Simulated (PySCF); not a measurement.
# C5H12O (2-pentanol) at 5 levels

Wanted: a comparison of 5 runs (B2PLYP/6-31G*, CAM-B3LYP/6-31G*, M06-2X/6-31G*, wB97M-V/6-31G*, wB97X/6-31G*) of C5H12O (2-pentanol). 

The results are computed with PySCF 2.14.0.

### 1 The structure to begin with

C5H12O: 18 atoms, total charge 0, spin state singlet. SMILES: `CCCC(C)O`. Geometry: relaxed at PBE0-D4/def2-TZVP. This is one conformer, not always the lowest.

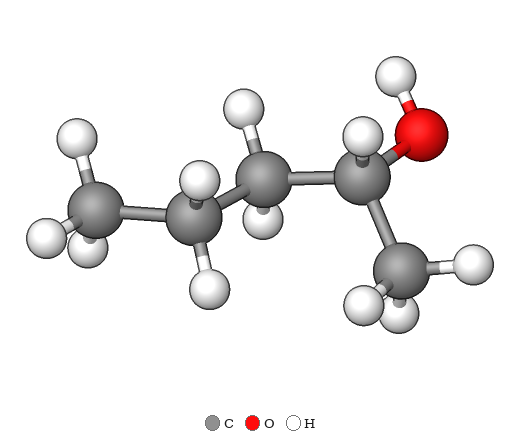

The structure, seen from a chosen angle (carbon grey, oxygen red, hydrogen white).

### 2 The energy at B2PLYP/6-31G(d) (spherical functions) (run 1)

Input file input.py:

```python
from pyscf import gto, dft, mp

molecule = gto.Mole()
molecule.atom = '''
C     -1.911004     4.390892     0.069674
C     -1.253909     1.726907     0.913701
C      0.771405     0.518031    -0.725938
C      1.675639    -2.055644     0.182661
C     -0.358198    -4.059472     0.119639
O      3.672248    -2.962524    -1.362096
H     -3.377829     5.223449     1.259597
H     -0.257532     5.627963     0.151537
H     -2.599791     4.403969    -1.878577
H     -0.611137     1.760790     2.883306
H     -2.960880     0.559605     0.885998
H      0.094486     0.324466    -2.674681
H      2.410251     1.791593    -0.799997
H      2.351613    -1.856183     2.143157
H      0.432369    -5.882604     0.670229
H     -1.125275    -4.236936    -1.790308
H     -1.897757    -3.602442     1.412740
H      4.945300    -1.671878    -1.460626
'''
molecule.unit = 'bohr'
molecule.charge = 0
molecule.basis = '6-31g*'
molecule.spin = 0
molecule.verbose = 3
molecule.max_memory = 1860
molecule.build()

mf = dft.RKS(molecule)
mf.xc = '0.53*HF + 0.47*B88, 0.73*LYP'
mf.conv_tol = 1e-10
mf.grids.level = 5
mf.kernel()
if not mf.converged:
    mf = mf.newton().run(mf.mo_coeff, mf.mo_occ)

pt = mp.MP2(mf, frozen=6).run()
e_final = mf.e_tot + 0.27 * pt.e_corr
print('PT2 part  %.8f' % (0.27 * pt.e_corr))
print('E(%s) = %.9f' % ('B2PLYP', e_final))
```

On the command line:

```
$ OMP_NUM_THREADS=1 python input.py
```

The program printed:

```text
converged SCF energy = -272.362225621522
E(RMP2) = -273.370064725468  E_corr = -1.00783910394567
E(SCS-RMP2) = -273.358977808358  E_corr = -0.996752186835318
PT2 part  -0.27211656
E(B2PLYP) = -272.634342180
```

Wall time 40 s (1 thread of Intel Xeon at 2.70GHz, shared host); peak memory 0.59 GiB.

### 3 The energy at CAM-B3LYP/6-31G(d) (spherical functions) (run 2)

Input file calc.py:

```python
from pyscf import gto, dft

mol = gto.M(
    atom='''
C       -1.011260       2.323560       0.036870
C       -0.663540       0.913840       0.483510
C        0.408210       0.274130      -0.384150
C        0.886710      -1.087800       0.096660
C       -0.189550      -2.148180       0.063310
O        1.943270      -1.567700      -0.720790
H       -1.787470       2.764130       0.666550
H       -0.136280       2.978190       0.080190
H       -1.375750       2.330480      -0.994100
H       -0.323400       0.931770       1.525780
H       -1.566830       0.296130       0.468850
H        0.050000       0.171700      -1.415380
H        1.275450       0.948070      -0.423340
H        1.244420      -0.982250       1.134110
H        0.228800      -3.112940       0.354670
H       -0.595470      -2.242090      -0.947390
H       -1.004250      -1.906330       0.747590
H        2.616940      -0.884720      -0.772930
''',
    verbose=3,
    charge=0,
    basis='6-31g*',
    spin=0,
    max_memory=1860,
)

myscf = dft.RKS(mol)
myscf.xc = 'cam-b3lyp'
myscf.grids.level = 5
myscf.conv_tol = 1e-10
myscf.kernel()
if not myscf.converged:
    myscf = myscf.newton().run(myscf.mo_coeff, myscf.mo_occ)

e_tot = myscf.e_tot
print('Final energy', e_tot)
```

On the command line:

```
$ OMP_NUM_THREADS=1 python calc.py
```

The program printed:

```text
converged SCF energy = -272.820917736897
Final energy -272.8209177368972
```

Run time: 70 s. Hardware: 1 thread of Intel Xeon at 2.70GHz, shared host; peak memory 0.59 GiB.

Runs 3 to 4 aren't shown in full; the table further down has their settings and results.

### 4 A single-point energy at wB97X/6-31G(d) (spherical functions) (run 5)

Input file mol.xyz:

```xyz
18

C     -1.011260     2.323560     0.036870
C     -0.663540     0.913840     0.483510
C      0.408210     0.274130    -0.384150
C      0.886710    -1.087800     0.096660
C     -0.189550    -2.148180     0.063310
O      1.943270    -1.567700    -0.720790
H     -1.787470     2.764130     0.666550
H     -0.136280     2.978190     0.080190
H     -1.375750     2.330480    -0.994100
H     -0.323400     0.931770     1.525780
H     -1.566830     0.296130     0.468850
H      0.050000     0.171700    -1.415380
H      1.275450     0.948070    -0.423340
H      1.244420    -0.982250     1.134110
H      0.228800    -3.112940     0.354670
H     -0.595470    -2.242090    -0.947390
H     -1.004250    -1.906330     0.747590
H      2.616940    -0.884720    -0.772930
```

Input file input.py:

```python
from pyscf import gto, dft

molecule = gto.Mole()
molecule.atom = 'mol.xyz'
molecule.charge = 0
molecule.basis = '6-31g*'
molecule.verbose = 3
molecule.max_memory = 1860
molecule.build()

mf = dft.RKS(molecule)
mf.xc = 'wb97x'
mf.grids.level = 5
mf.conv_tol = 1e-10
mf.kernel()
if not mf.converged:
    mf = mf.newton().run(mf.mo_coeff, mf.mo_occ)

e_final = mf.e_tot
print('E = %.10f Eh' % e_final)
```

On the command line:

```
$ OMP_NUM_THREADS=1 python input.py
```

The program printed:

```text
converged SCF energy = -272.90511749448
E = -272.9051174945 Eh
```

Wall time 64 s (1 thread of Intel Xeon at 2.70GHz, shared host); peak memory 0.59 GiB.

### 5 All runs side by side

| run | level | frozen core orbitals | nlc grid | energy (Eh) | dipole moment (D) | HOMO energy (eV) | LUMO energy (eV) | wall time |
| --- | --- | --- | --- | --- | --- | --- | --- | --- |
| 1 | B2PLYP/6-31G* (spherical functions) | 6 | – | -272.634342 | 1.69 | -8.92 | 3.73 | 40 s |
| 2 | CAM-B3LYP/6-31G* (spherical functions) | – | – | -272.820918 | 1.63 | -8.74 | 3.52 | 70 s |
| 3 | M06-2X/6-31G* (spherical functions) | – | – | -272.833761 | 1.65 | -8.94 | 3.32 | 72 s |
| 4 | wB97M-V/6-31G* (spherical functions) | – | 1 | -272.822063 | 1.61 | -9.71 | 4.44 | 4.6 min |
| 5 | wB97X/6-31G* (spherical functions) | – | – | -272.905117 | 1.64 | -9.80 | 4.75 | 64 s |

### 6 What came out

```
            quantity          value
 run 5: total energy  -272.90512 Eh
run 5: dipole moment         1.64 D
  run 5: HOMO energy       -9.80 eV
  run 5: LUMO energy        4.75 eV
run 5: HOMO–LUMO gap       14.55 eV
```

The dipole moment (its size) runs from 1.61 D (wB97M-V/6-31G*) to 1.69 D (B2PLYP/6-31G*). A double hybrid's value is that of its SCF part. The HOMO–LUMO gap runs from 12.25 eV (CAM-B3LYP/6-31G*) to 14.55 eV (wB97X/6-31G*). Totals of different functionals can't be ranked against each other. All runs together took 8.7 min, the longest 4.6 min.
